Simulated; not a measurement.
## Run report: CHF2 (charge +1), geometry relaxation

CHF2, charge +1, multiplicity 3, computed with UKS PBE0-D4/def2-TZVPP.

Figures and captions count atoms from 1; the log counts them from 0 in places.

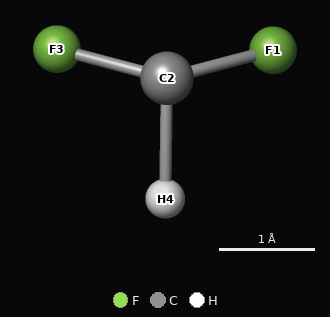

*The starting structure (ball-and-stick view, seen on its broad side; atoms are numbered from 1 in the order of the input).*

Bond lengths as drawn: C–F 1.29 Å and C–H 1.30 Å.

Key numbers:

```csv
quantity,value
outcome,converged
total energy,−6467.3809 eV
mean-field energy,−6467.3630 eV
⟨S²⟩,2.005
SCF solution under orbital rotations,stable
largest force (length of the vector) at the end,under 0.001 eV/Å
hardware,"2 threads of Intel Xeon @ 2.90GHz (Ice Lake), 64 GiB of memory available, shared host"
wall time,9 s (CPU time 17 s)
peak memory,0.18 GiB
```

Input:
```yaml
crystal:
  periodic: [false, false, false]
  atoms:
    - { symbol: F, position_ang: [-1.13477002, -0.09819538, -0.12564646] }
    - { symbol: C, position_ang: [-0.01386122, 0.31911411, 0.36680124] }
    - { symbol: F, position_ang: [1.14145958, -0.08489592, -0.05163807] }
    - { symbol: H, position_ang: [-0.00259834, 1.49345719, -0.19097671] }
magnetization:
  spin_polarized: true
  initial_magnetization: 2
total_charge: 1
basis:
  gaussian: { orbitals: def2-TZVPP }
hamiltonian:
  xc: pbe0
  dispersion: d4
relax:
  f_tol: 0.002
  max_steps: 150
```

Launch command:
```bash
dft run input.yaml --threads 2 --pin off --max-ram 5120MiB --backend cpu --events-out ev --progress --plain --runs-dir out
```

Log:
```
The last accepted step is kept in [file] (removed where the run ends without a failure and the disk answers)
Engine: dft, x86_64-unknown-linux-gnu
Functional definition: PBE0
  parameter a = 0.25
  parameter kappa = 0.804
  parameter beta = 0.06672455060314922
  exchange = (1 - a)*pbe_x(kappa = kappa, mu = beta*pi^2/3) + a*exact_x
  correlation = pbe_c(beta = beta)
551 factors; their error is unknown
mean field evaluation 1: about -6461.5705 eV, gradient 4.6e1 eV
mean field evaluation 2: about -6452.6444 eV, gradient 7.2e1 eV
mean field evaluation 4: about -6467.2913 eV, gradient 1.5e0 eV
mean field evaluation 8: about -6467.3280 eV, gradient 3.6e-2 eV
mean field evaluation 16: about -6467.3280 eV, gradient 3.4e-5 eV
mean field -6467.32798660 eV, -237.6699197951 hartree, gradient 3.4e-5 eV, S^2 2.005385; 0 other end points of the search recorded, 0 dependent functions left out
the calculation of the forces begins
reference -6467.32800490 eV, -237.6699204678 hartree; 13, 11 occupied and 94, 96 virtual orbitals, 551 factors
relax step   1: F+E_penalty+E_count = -6467.34517244 eV  Δ(F+E_penalty+E_count) = +0.000e0 eV  max|allowed force component| = 9.532e-1 eV/Å  Δτ_max = 0.0000 Å  (30 SCF iters, accepted)
these checks for a lower state are left out or cut short: starts, cluster_reference, orbital_swaps, neighbouring_geometries, increment
551 factors; their error is unknown
mean field -6467.34945997 eV, -237.6707089269 hartree, gradient 2.2e-5 eV, S^2 2.005095; 0 other end points of the search recorded, 0 dependent functions left out
the calculation of the forces begins
reference -6467.34947839 eV, -237.6707096039 hartree; 13, 11 occupied and 94, 96 virtual orbitals, 551 factors
relax step   2: F+E_penalty+E_count = -6467.36667961 eV  Δ(F+E_penalty+E_count) = -2.151e-2 eV  max|allowed force component| = 4.291e-1 eV/Å  Δτ_max = 0.0168 Å  (33 SCF iters, accepted)
these checks for a lower state are left out or cut short: starts, cluster_reference, orbital_swaps, neighbouring_geometries, increment
551 factors; their error is unknown
mean field -6467.35713180 eV, -237.6709908616 hartree, gradient 2.0e-5 eV, S^2 2.004910; 0 other end points of the search recorded, 0 dependent functions left out
the calculation of the forces begins
reference -6467.35715041 eV, -237.6709915453 hartree; 13, 11 occupied and 94, 96 virtual orbitals, 551 factors
relax step   3: F+E_penalty+E_count = -6467.37440549 eV  Δ(F+E_penalty+E_count) = -7.726e-3 eV  max|allowed force component| = 1.981e-1 eV/Å  Δτ_max = 0.0104 Å  (33 SCF iters, accepted)
these checks for a lower state are left out or cut short: starts, cluster_reference, orbital_swaps, neighbouring_geometries, increment
551 factors; their error is unknown
mean field evaluation 32: about -6467.3204 eV, gradient 1.4e0 eV
mean field -6467.36245845 eV, -237.6711866122 hartree, gradient 1.3e-5 eV, S^2 2.004685; 0 other end points of the search recorded, 0 dependent functions left out
the calculation of the forces begins
reference -6467.36247731 eV, -237.6711873054 hartree; 13, 11 occupied and 94, 96 virtual orbitals, 551 factors
relax step   4: F+E_penalty+E_count = -6467.38004479 eV  Δ(F+E_penalty+E_count) = -5.639e-3 eV  max|allowed force component| = 8.118e-2 eV/Å  Δτ_max = 0.0340 Å  (33 SCF iters, accepted)
these checks for a lower state are left out or cut short: starts, cluster_reference, orbital_swaps, neighbouring_geometries, increment
551 factors; their error is unknown
mean field -6467.36303790 eV, -237.6712079067 hartree, gradient 1.9e-5 eV, S^2 2.004626; 0 other end points of the search recorded, 0 dependent functions left out
the calculation of the forces begins
reference -6467.36305683 eV, -237.6712086024 hartree; 13, 11 occupied and 94, 96 virtual orbitals, 551 factors
relax step   5: F+E_penalty+E_count = -6467.38076035 eV  Δ(F+E_penalty+E_count) = -7.156e-4 eV  max|allowed force component| = 2.136e-2 eV/Å  Δτ_max = 0.0139 Å  (33 SCF iters, accepted)
these checks for a lower state are left out or cut short: starts, cluster_reference, orbital_swaps, neighbouring_geometries, increment
551 factors; their error is unknown
mean field -6467.36298061 eV, -237.6712058015 hartree, gradient 1.9e-5 eV, S^2 2.004569; 0 other end points of the search recorded, 0 dependent functions left out
the calculation of the forces begins
reference -6467.36299957 eV, -237.6712064982 hartree; 13, 11 occupied and 94, 96 virtual orbitals, 551 factors
relax step   6: F+E_penalty+E_count = -6467.38084137 eV  Δ(F+E_penalty+E_count) = -8.102e-5 eV  max|allowed force component| = 1.082e-2 eV/Å  Δτ_max = 0.0068 Å  (34 SCF iters, accepted)
these checks for a lower state are left out or cut short: starts, cluster_reference, orbital_swaps, neighbouring_geometries, increment
551 factors; their error is unknown
mean field -6467.36299644 eV, -237.6712063832 hartree, gradient 1.9e-5 eV, S^2 2.004573; 0 other end points of the search recorded, 0 dependent functions left out
the calculation of the forces begins
reference -6467.36301540 eV, -237.6712070799 hartree; 13, 11 occupied and 94, 96 virtual orbitals, 551 factors
relax step   7: F+E_penalty+E_count = -6467.38084375 eV  Δ(F+E_penalty+E_count) = -2.388e-6 eV  max|allowed force component| = 5.340e-3 eV/Å  Δτ_max = 0.0007 Å  (24 SCF iters, accepted)
these checks for a lower state are left out or cut short: starts, cluster_reference, orbital_swaps, neighbouring_geometries, increment
551 factors; their error is unknown
mean field -6467.36299685 eV, -237.6712063983 hartree, gradient 3.0e-5 eV, S^2 2.004574; 0 other end points of the search recorded, 0 dependent functions left out
the calculation of the forces begins
reference -6467.36301581 eV, -237.6712070950 hartree; 13, 11 occupied and 94, 96 virtual orbitals, 551 factors
relax step   8: F+E_penalty+E_count = -6467.38084462 eV  Δ(F+E_penalty+E_count) = -8.649e-7 eV  max|allowed force component| = 3.111e-4 eV/Å  Δτ_max = 0.0002 Å  (21 SCF iters, accepted)
551 factors; their error is unknown
mean field evaluation 64: about -6467.3630 eV, gradient 3.0e-5 eV
```

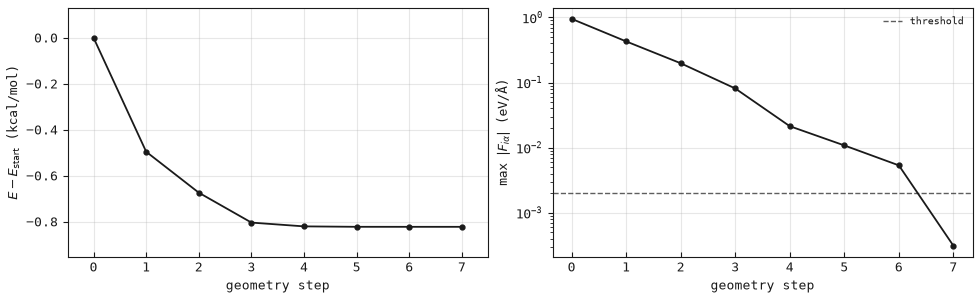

*Progress of the relaxation, step by step (the first geometry is step 0 here and step 1 in the log).*

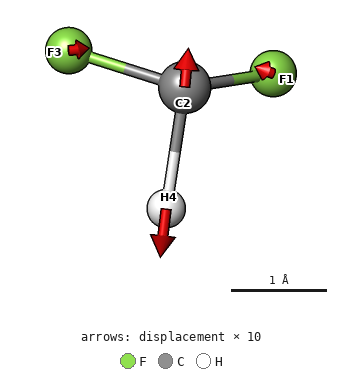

*The starting structure with the displacements as red arrows, magnified 10 times (ball-and-stick view, seen at a tilt). The two geometries are laid on each other by the best rigid fit.*

The largest move after the best rigid fit is that of H4, 0.053 Å. Largest moves by element: H 0.053 Å, C 0.043 Å, F 0.023 Å. Among the contacts that change: C2–H4 1.300 → 1.395 Å, C2–F3 1.293 → 1.265 Å. Over 7 geometry steps the energy falls by 0.82 kcal/mol. Largest force component: 0.95 eV/Å at the start, 0.00031 eV/Å at the end. (Atoms are counted from 1 in the order of the input.)

```
mean field -6467.36299685 eV, -237.6712063983 hartree, gradient 3.0e-5 eV, S^2 2.004574; 1 other end points of the search recorded, 0 dependent functions left out
the calculation of the forces begins
reference -6467.36301581 eV, -237.6712070950 hartree; 13, 11 occupied and 94, 96 virtual orbitals, 551 factors
Total energy: -6467.38086358 eV, -237.6718629883 hartree
Atom 0 at    -1.112249    -0.102441    -0.121082 Å, force     0.000208    -0.000187     0.000031 eV/Å
Atom 1 at    -0.013979     0.278101     0.377722 Å, force     0.000002     0.000311    -0.000168 eV/Å
Atom 2 at     1.118739    -0.089401    -0.048546 Å, force    -0.000206    -0.000188     0.000017 eV/Å
Atom 3 at    -0.002281     1.543221    -0.209553 Å, force    -0.000003     0.000064     0.000120 eV/Å
Dipole moment:    -0.004047     0.530346     0.029111 e Å
```

Trajectory as extended XYZ (Å, eV, eV/Å), 8 frames, from step=1 to step=8:
```
4
Properties=species:S:1:pos:R:3:forces:R:3 step=1 energy=-6467.34517
F    -1.1348   -0.0982   -0.1256    0.9290   0.4194   0.3288
C    -0.0139    0.3191    0.3668    0.0202  -0.8604  -0.4684
F     1.1415   -0.0849   -0.0516   -0.9532   0.4084   0.2676
H    -0.0026    1.4935   -0.1910    0.0040   0.0326  -0.1280
4
Properties=species:S:1:pos:R:3:forces:R:3 step=2 energy=-6467.36668
F    -1.1239   -0.0857   -0.1284    0.3890   0.1239   0.2188
C    -0.0142    0.3074    0.3782    0.0141  -0.4291  -0.3589
F     1.1307   -0.0725   -0.0551   -0.4038   0.1193   0.1930
H    -0.0023    1.4803   -0.1962    0.0006   0.1859  -0.0528
4
Properties=species:S:1:pos:R:3:forces:R:3 step=3 energy=-6467.37440
F    -1.1159   -0.0881   -0.1255   -0.0301  -0.0065   0.0298
C    -0.0140    0.3020    0.3746    0.0008  -0.1854   0.0091
F     1.1225   -0.0750   -0.0527    0.0282  -0.0062   0.0317
H    -0.0024    1.4905   -0.1978    0.0011   0.1981  -0.0706
4
Properties=species:S:1:pos:R:3:forces:R:3 step=4 energy=-6467.38004
F    -1.1133   -0.0955   -0.1236   -0.0064  -0.0200   0.0346
C    -0.0141    0.2841    0.3799    0.0027  -0.0117  -0.0812
F     1.1199   -0.0824   -0.0510    0.0043  -0.0200   0.0350
H    -0.0023    1.5233   -0.2068   -0.0007   0.0517   0.0116
4
Properties=species:S:1:pos:R:3:forces:R:3 step=5 energy=-6467.38076
F    -1.1125   -0.1013   -0.1214   -0.0132   0.0046  -0.0039
C    -0.0140    0.2818    0.3765   -0.0005  -0.0214   0.0182
F     1.1190   -0.0882   -0.0488    0.0133   0.0048  -0.0031
H    -0.0023    1.5371   -0.2077    0.0003   0.0119  -0.0111
4
Properties=species:S:1:pos:R:3:forces:R:3 step=6 energy=-6467.38084
F    -1.1121   -0.1025   -0.1212    0.0001   0.0000   0.0041
C    -0.0140    0.2778    0.3782    0.0003   0.0002  -0.0108
F     1.1186   -0.0895   -0.0487   -0.0004   0.0000   0.0041
H    -0.0023    1.5437   -0.2098   -0.0001  -0.0002   0.0025
4
Properties=species:S:1:pos:R:3:forces:R:3 step=7 energy=-6467.38084
F    -1.1123   -0.1024   -0.1210    0.0002  -0.0016  -0.0025
C    -0.0140    0.2780    0.3776   -0.0002   0.0032   0.0053
F     1.1188   -0.0894   -0.0485    0.0000  -0.0016  -0.0025
H    -0.0023    1.5432   -0.2095    0.0000   0.0001  -0.0003
4
Properties=species:S:1:pos:R:3:forces:R:3 step=8 energy=-6467.38084
F    -1.1122   -0.1024   -0.1211    0.0002  -0.0002   0.0000
C    -0.0140    0.2781    0.3777    0.0000   0.0003  -0.0002
F     1.1187   -0.0894   -0.0485   -0.0002  -0.0002   0.0000
H    -0.0023    1.5432   -0.2096    0.0000   0.0001   0.0001
```
